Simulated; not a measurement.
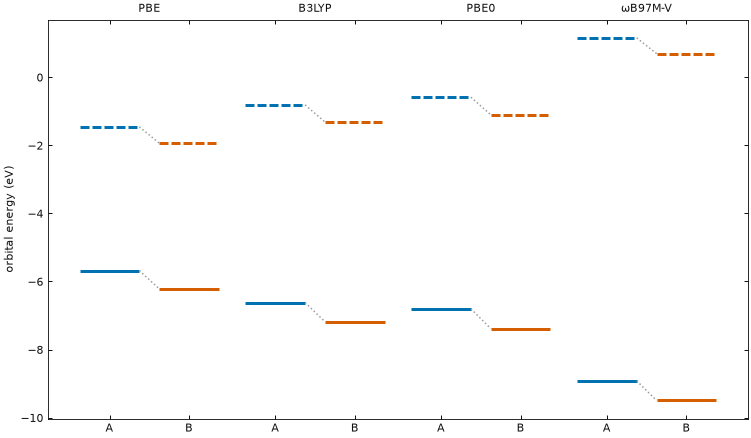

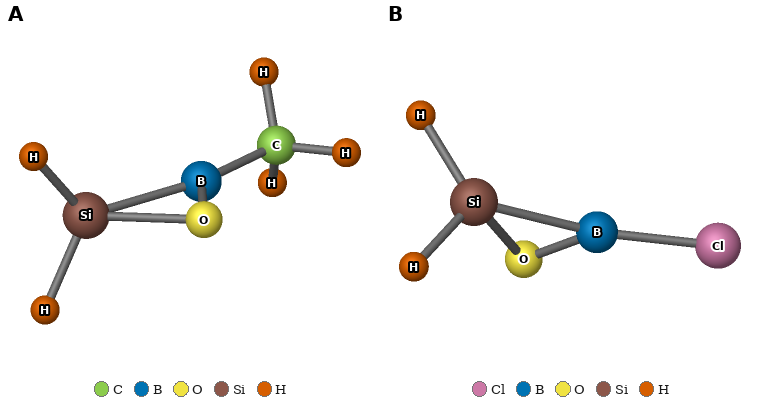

One change: A, CH₅BOSi (SMILES CB1O[SiH2]1), becomes B, BSiH₂OCl (SMILES ClB1O[SiH2]1). CH₃ on B is replaced by Cl. HOMO (solid) and LUMO (dashed) computed in def2-TZVPP at PBE0-D4/def2-TZVP geometries, both minima by their frequencies, gas phase. Empty levels above zero depend strongly on the basis.

Question: What does the change do to HOMO and LUMO?

Answer: PBE: the HOMO falls by 0.54 eV, the LUMO falls by 0.48 eV, and the separation goes from 4.22 to 4.28 eV. B3LYP: the HOMO falls by 0.57 eV, the LUMO falls by 0.50 eV, and the separation goes from 5.81 to 5.87 eV. PBE0: the HOMO falls by 0.58 eV, the LUMO falls by 0.52 eV, and the separation goes from 6.21 to 6.28 eV. ωB97M-V: the HOMO falls by 0.58 eV, the LUMO falls by 0.46 eV, and the separation goes from 10.07 to 10.19 eV.

Question: Do the functionals agree on the effect?

Answer: They agree on the direction for both levels; the HOMO shift lies between −0.58 and −0.54 eV and the LUMO shift between −0.52 and −0.46 eV, while the separations themselves differ by up to 5.9 eV between functionals.
